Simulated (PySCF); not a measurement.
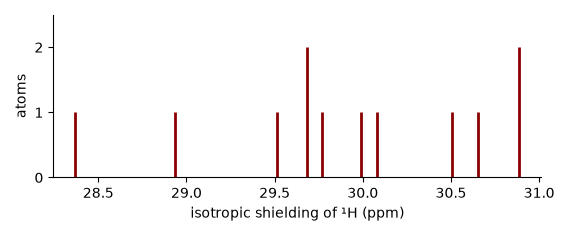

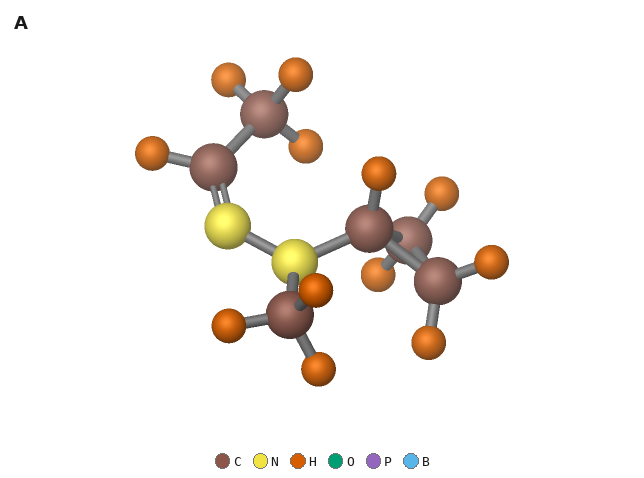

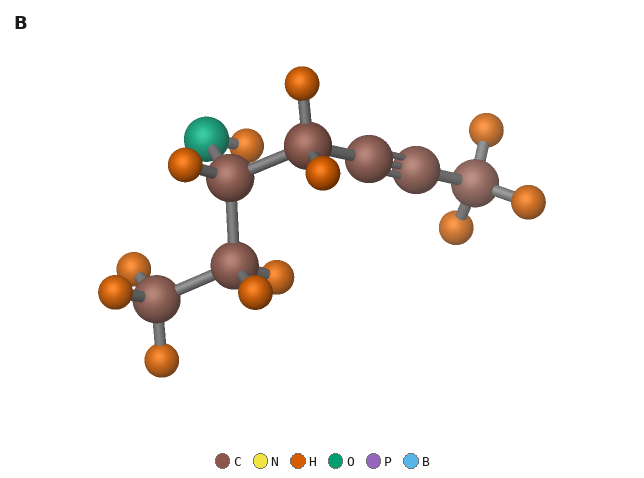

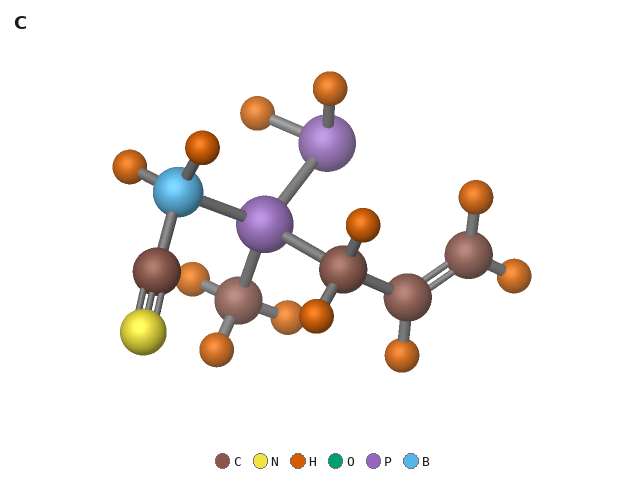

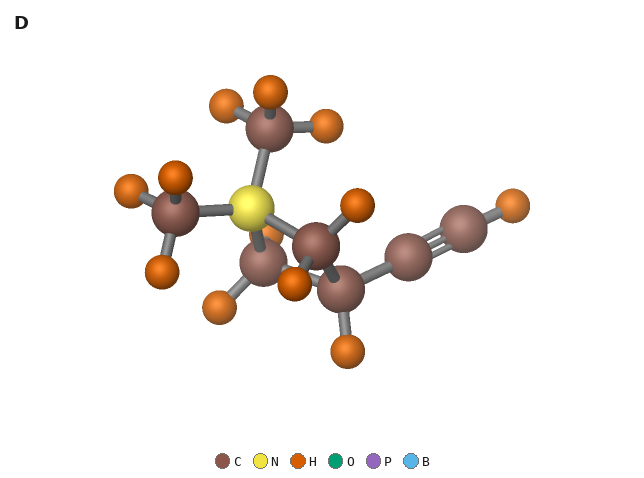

The sticks are computed shieldings of one of the molecules, for one fixed geometry (GFN2-xTB) with near-equal lines merged to their mean. Low shielding means a high chemical shift. Method: GIAO PBE0/pcSseg-1 NMR shielding, non-relativistic, gas phase (PySCF 2.14.0).

> Match the spectrum to a structure.

B, `CC#CC[C@@H](O)CC`. Its 12 H atoms give lines at 28.37, 28.94, 29.51, 29.68 (2 atoms), 29.77, 29.99, 30.08, 30.51, 30.65, 30.89 (2 atoms) ppm.

The geometry is semi-empirical. Around B, P such bond lengths and angles can be off by a tenth of an ångström or more and by several degrees, and values that hang on the shape move with them.

Run times: 4 timed runs behind this (PBE0/pcSseg-1 NMR shielding; inputs of 20 to 21 atoms) needed 30 to 67 s of wall time each, on one thread of Arm Neoverse V1 or Intel Xeon Platinum 8488C. The hosts were shared, so the times are rough.
